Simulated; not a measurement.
Geometry relaxation of ZnNH₄OF (part 2 of 2)

The same run, continued: ZnNH₄OF; UKS B3LYP-D4/def2-SVP. It belongs to a series of runs on one base structure; here: end point B relaxed.

Geometry of the input (Å):
```
Zn -0.0554  -0.5773  0.7373
F  -1.1862  0.8386  -1.7572
O  -1.3396  -1.6062  1.4076
H  -0.3102  1.0452  -1.5759
N  1.2969  0.5317  -0.0053
H  -2.1525  -1.5499  0.8859
H  2.1381  0.0322  -0.3022
H  1.6088  1.2857  0.6099
```

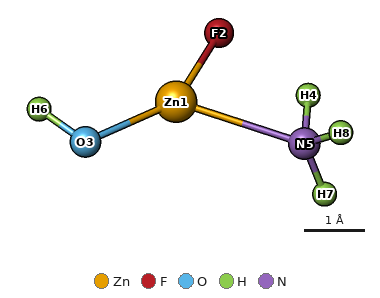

Figure 1. The geometry at step 13 of the log (ball-and-stick view, seen at a tilt; atoms are numbered from 1 in the order of the input).

Trajectory as extended XYZ, continued
```
8
Properties=species:S:1:pos:R:3:forces:R:3 step=7 energy=-54729.50820
Zn   -0.2869   -0.4608    0.4586   -0.0494   0.0455  -0.0979
F    -0.8906    0.6201   -1.3273   -0.0311  -0.0412   0.0476
O    -1.3881   -1.5652    1.3268    0.0234  -0.0018   0.0184
H     0.1299    0.8582   -1.0754    0.1201  -0.0122   0.0695
N     1.1808    0.6145   -0.1695   -0.2061   0.0137  -0.0904
H    -2.2540   -1.5983    0.8979   -0.0042  -0.0057   0.0041
H     2.0108    0.1439   -0.5221    0.1116  -0.0796  -0.0346
H     1.4979    1.3877    0.4110    0.0357   0.0814   0.0832
8
Properties=species:S:1:pos:R:3:forces:R:3 step=8 energy=-54729.56326
Zn   -0.4245   -0.4187    0.3257   -0.1411  -0.7009   0.8095
F    -0.8565    0.5675   -1.2666   -1.2050   0.1812  -0.8676
O    -1.3940   -1.5707    1.3230   -0.0806   0.1064  -0.1606
H     0.2701    0.8611   -0.9790    1.4630   0.2888   0.2708
N     1.1884    0.6348   -0.1886   -0.7057  -0.0759  -0.1961
H    -2.2934   -1.6524    0.9617    0.2681   0.0281   0.0957
H     2.0072    0.1720   -0.5571    0.2974  -0.2151  -0.2184
H     1.5025    1.4063    0.3809    0.1039   0.3874   0.2667
8
Properties=species:S:1:pos:R:3:forces:R:3 step=9 energy=-54729.86064
Zn   -0.5337   -0.4095    0.2485   -0.5764  -0.7517   0.6348
F    -0.8957    0.5686   -1.3020   -1.0754  -0.0270  -0.5553
O    -1.3955   -1.5922    1.3475   -0.0939   0.3036  -0.4145
H     0.4552    0.8924   -0.9150    0.5647   0.6777  -0.6323
N     1.1837    0.6422   -0.1962    0.5066  -0.3689   0.8809
H    -2.3142   -1.7074    1.0313    0.5234   0.0827   0.1489
H     2.0006    0.1829   -0.5826    0.1489  -0.1347  -0.1704
H     1.4995    1.4232    0.3684    0.0021   0.2182   0.1079
8
Properties=species:S:1:pos:R:3:forces:R:3 step=10 energy=-54729.94623
Zn   -0.6652   -0.3935    0.1451   -0.4760  -0.8384   0.8432
F    -0.9952    0.5686   -1.3654   -0.4830   0.0875  -0.3913
O    -1.3699   -1.5979    1.3700   -0.1964   0.5226  -0.7613
H     0.6363    0.9626   -0.9059   -1.6195   1.4384  -2.7231
N     1.1891    0.6392   -0.1838    1.8865  -1.2715   2.6858
H    -2.3054   -1.7644    1.1166    0.7262   0.1374   0.1769
H     2.0054    0.1686   -0.5687    0.1104  -0.0854   0.0602
H     1.5049    1.4168    0.3924    0.0519   0.0094   0.1096
8
Properties=species:S:1:pos:R:3:forces:R:3 step=11 energy=-54730.08031
Zn   -0.6748   -0.3786    0.1105   -0.5593  -0.4160   0.3048
F    -1.0412    0.6079   -1.4137   -0.2499  -0.1848   0.0830
O    -1.3018   -1.5694    1.3684   -0.1425   0.4106  -0.6131
H     0.6758    0.9959   -0.9523   -0.9277   0.9685  -1.7305
N     1.1467    0.6135   -0.1730    1.1889  -0.7097   1.5760
H    -2.2342   -1.7614    1.1475    0.4548   0.0613   0.1394
H     1.9675    0.1185   -0.5145    0.1771  -0.1249   0.0919
H     1.4620    1.3738    0.4272    0.0587  -0.0050   0.1485
8
Properties=species:S:1:pos:R:3:forces:R:3 step=12 energy=-54730.12862
Zn   -0.7728   -0.3380    0.0033   -0.3204  -0.7133   0.8807
F    -1.1602    0.6284   -1.4681   -0.2337   0.1387  -0.3519
O    -1.2019   -1.5221    1.3605   -0.4930   0.3670  -0.7669
H     0.8040    1.1007   -1.0554    0.3097  -0.8215   1.4098
N     1.1047    0.5861   -0.1603    0.6148   0.9209  -1.4237
H    -2.1366   -1.7947    1.2310    0.6869   0.1634   0.1357
H     1.9426    0.0310   -0.4151   -0.4489   0.2614   0.2573
H     1.4201    1.3087    0.5041   -0.1155  -0.3166  -0.1411
8
Properties=species:S:1:pos:R:3:forces:R:3 step=13 energy=-54730.06148 accepted=F
Zn   -0.7764   -0.3690    0.0647   -0.0783  -1.2667   1.6295
F    -1.1105    0.5508   -1.4138   -0.1682   0.5105  -0.7771
O    -1.3472   -1.5806    1.3750   -0.3425   0.6104  -0.9831
H     0.6882    1.0274   -0.9590    0.5391  -0.0554   0.3587
N     1.2293    0.6337   -0.1543   -0.5363   0.0386  -0.4939
H    -2.2849   -1.8127    1.1729    0.8668   0.2327   0.1607
H     2.0537    0.1464   -0.5268   -0.2366   0.1195   0.1811
H     1.5478    1.4042    0.4414   -0.0440  -0.1895  -0.0758
8
Properties=species:S:1:pos:R:3:forces:R:3 step=14 energy=-54730.22518
Zn   -0.8113   -0.3281   -0.0159   -0.1132  -0.0565   0.0266
F    -1.2482    0.6141   -1.5035    0.0363  -0.0317   0.0528
O    -1.1949   -1.4867    1.3226   -0.1363   0.0311  -0.1147
H     0.8681    1.1097   -1.0317    0.0181  -0.1973   0.3262
N     1.1282    0.5936   -0.1723    0.0845   0.1983  -0.3463
H    -2.1096   -1.8073    1.2607    0.2514   0.1018  -0.0044
H     1.9522    0.0247   -0.3901   -0.1087   0.0238   0.0748
H     1.4154    1.2800    0.5304   -0.0321  -0.0694  -0.0149
8
Properties=species:S:1:pos:R:3:forces:R:3 step=15 energy=-54730.23225
Zn   -0.8400   -0.3186   -0.0427   -0.0253   0.0038  -0.0134
F    -1.2599    0.6262   -1.5294    0.0223  -0.0415   0.0621
O    -1.1659   -1.4670    1.3140   -0.0703   0.0284  -0.0754
H     0.8863    1.1156   -1.0257   -0.0061  -0.1272   0.1961
N     1.1185    0.5880   -0.1707    0.0392   0.1255  -0.2181
H    -2.0721   -1.8070    1.2799    0.1223   0.0475   0.0000
H     1.9339    0.0038   -0.3732   -0.0658   0.0101   0.0513
H     1.3991    1.2590    0.5480   -0.0163  -0.0466  -0.0026
8
Properties=species:S:1:pos:R:3:forces:R:3 step=16 energy=-54730.23563
Zn   -0.8525   -0.3035   -0.0660   -0.0140  -0.0210   0.0213
F    -1.2669    0.6340   -1.5499   -0.0069   0.0175  -0.0290
O    -1.1349   -1.4414    1.3010   -0.0491  -0.0275   0.0104
H     0.8870    1.1130   -1.0159    0.0082   0.0162  -0.0178
N     1.1062    0.5819   -0.1675    0.0473   0.0128   0.0105
H    -2.0318   -1.8013    1.2892    0.0421   0.0116   0.0070
H     1.9097   -0.0204   -0.3561   -0.0184   0.0035   0.0039
H     1.3830    1.2377    0.5653   -0.0092  -0.0132  -0.0063
8
Properties=species:S:1:pos:R:3:forces:R:3 step=17 energy=-54730.23590
Zn   -0.8600   -0.3024   -0.0692    0.0130   0.0018  -0.0012
F    -1.2703    0.6332   -1.5557   -0.0122   0.0022  -0.0083
O    -1.1334   -1.4388    1.3020    0.0124   0.0091  -0.0042
H     0.9003    1.1229   -1.0175   -0.0053   0.0087  -0.0208
N     1.1058    0.5847   -0.1707   -0.0084  -0.0174   0.0378
H    -2.0264   -1.8055    1.2950   -0.0113  -0.0053   0.0018
H     1.9035   -0.0258   -0.3538    0.0077  -0.0013  -0.0054
H     1.3804    1.2318    0.5701    0.0042   0.0022   0.0003
8
Properties=species:S:1:pos:R:3:forces:R:3 step=18 energy=-54730.23597
Zn   -0.8595   -0.3015   -0.0726   -0.0031  -0.0046   0.0096
F    -1.2780    0.6312   -1.5579   -0.0046   0.0055  -0.0121
O    -1.1305   -1.4365    1.3004    0.0077   0.0038  -0.0016
H     0.9055    1.1252   -1.0166   -0.0071   0.0043  -0.0106
N     1.1045    0.5844   -0.1696    0.0051  -0.0060   0.0122
H    -2.0233   -1.8042    1.2959   -0.0040  -0.0014  -0.0003
H     1.9008   -0.0283   -0.3519    0.0057  -0.0022  -0.0014
H     1.3804    1.2297    0.5723    0.0003   0.0007   0.0043
```

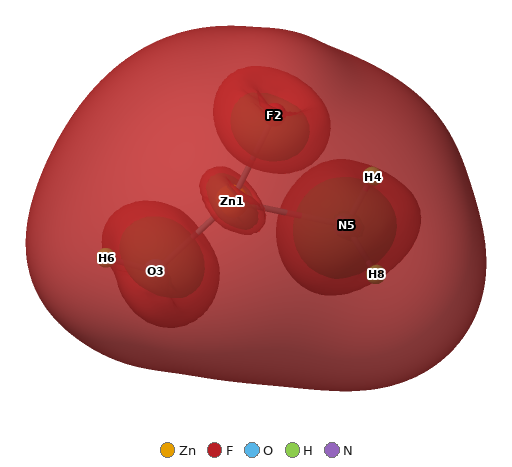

Figure 2. The LUMO (α) at ±0.04 Å⁻³ᐟ² (green and red are the two phases), seen at a tilt. It lies mainly on Zn1 (45 %), N5 (10 %), O3 (10 %), H7 (10 %) and H8 (10 %). Its energy is −0.45 eV.

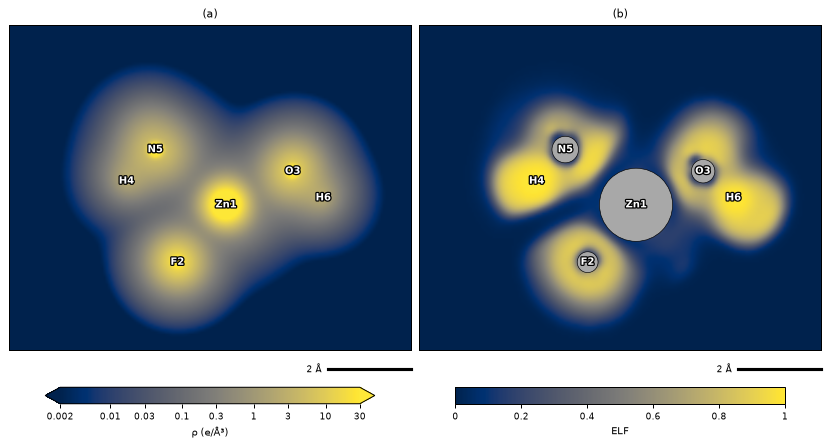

Figure 3. (a) electron density; (b) electron localisation function on the plane of atoms F2, Zn1 and O3. Grey discs, where drawn, cover atomic cores. The plane passes through Zn, F, O, H and N nuclei. Zn–F (1.80 Å): ρ at the midpoint is about 0.72 e/Å³; the ELF peaks at about 0.80 in the valence shell of F, 0.5 Å from its nucleus, and is about 0.15 at the midpoint. Zn–N (2.16 Å): ρ at the midpoint is about 0.42 e/Å³; the ELF peaks at about 0.95 in the valence shell of N, 0.6 Å from its nucleus, and is about 0.20 at the midpoint.

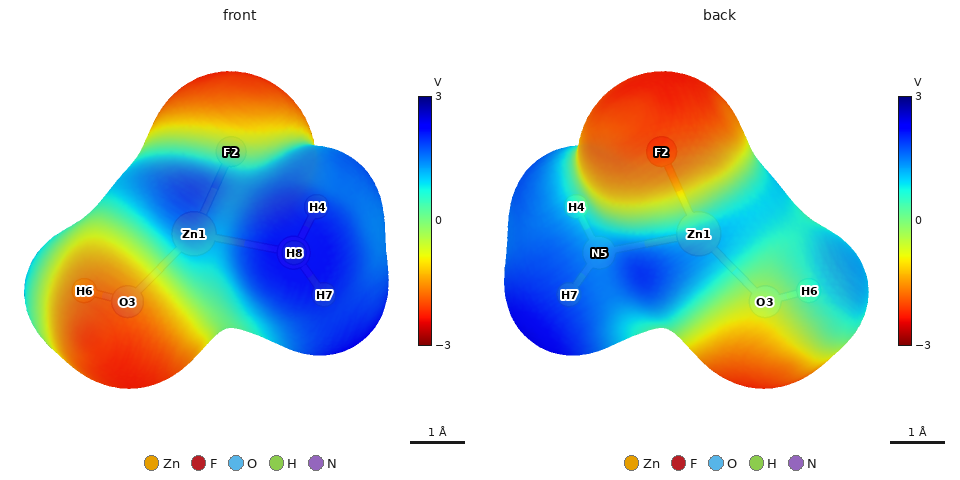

Figure 4. The electrostatic potential painted on the density surface at 0.002 e/bohr³, seen at a tilt and from behind; red is negative and blue positive.

Key numbers

```csv
quantity,value
outcome,converged
total energy,−54730.2362 eV
mean-field energy,−54730.0667 eV
largest force (length of the vector) at the end,0.014 eV/Å
hardware,"2 threads of Intel Xeon Gold (Sapphire Rapids), 16 GiB of memory available, shared host"
wall time,38 s (CPU time 73 s)
peak memory,0.3 GiB
```
